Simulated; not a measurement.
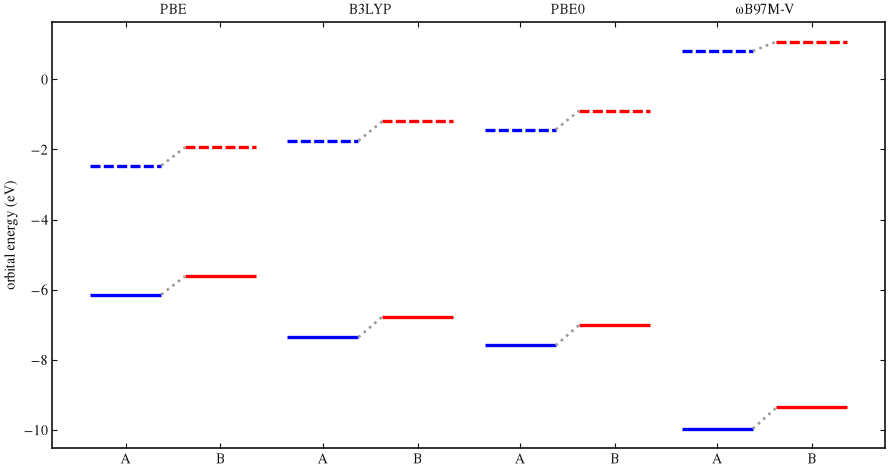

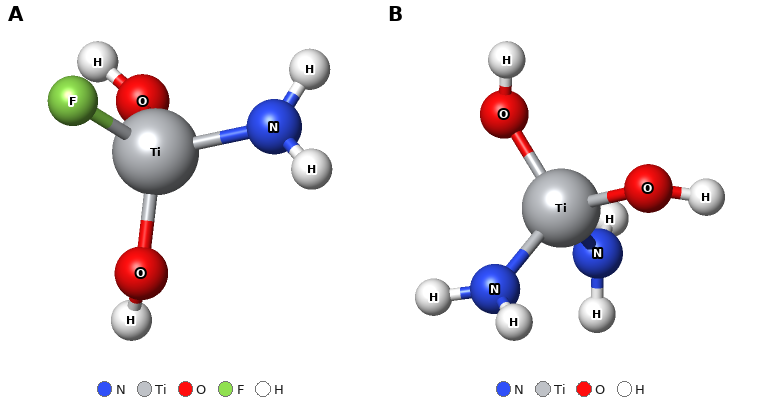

One change: A, TiNH₄O₂F (SMILES [NH2][Ti]([OH])([OH])[F]), becomes B, TiN₂H₆O₂ (SMILES [NH2][Ti]([NH2])([OH])[OH]). F on Ti is replaced by NH₂. HOMO (solid) and LUMO (dashed) computed in def2-TZVPP at PBE0-D4/def2-TZVP geometries, both minima by their frequencies, gas phase. Empty levels above zero depend strongly on the basis.

**What does the change do to HOMO and LUMO?**

PBE: the HOMO rises by 0.52 eV, the LUMO rises by 0.52 eV, and the separation goes from 3.68 to 3.68 eV. B3LYP: the HOMO rises by 0.58 eV, the LUMO rises by 0.55 eV, and the separation goes from 5.60 to 5.57 eV. PBE0: the HOMO rises by 0.59 eV, the LUMO rises by 0.54 eV, and the separation goes from 6.16 to 6.11 eV. ωB97M-V: the HOMO rises by 0.61 eV, the LUMO rises by 0.27 eV, and the separation goes from 10.77 to 10.43 eV.

**Do the functionals agree on the effect?**

They agree on the direction for both levels; the HOMO shift lies between 0.52 and 0.61 eV and the LUMO shift between 0.27 and 0.55 eV, while the separations themselves differ by up to 7.1 eV between functionals.
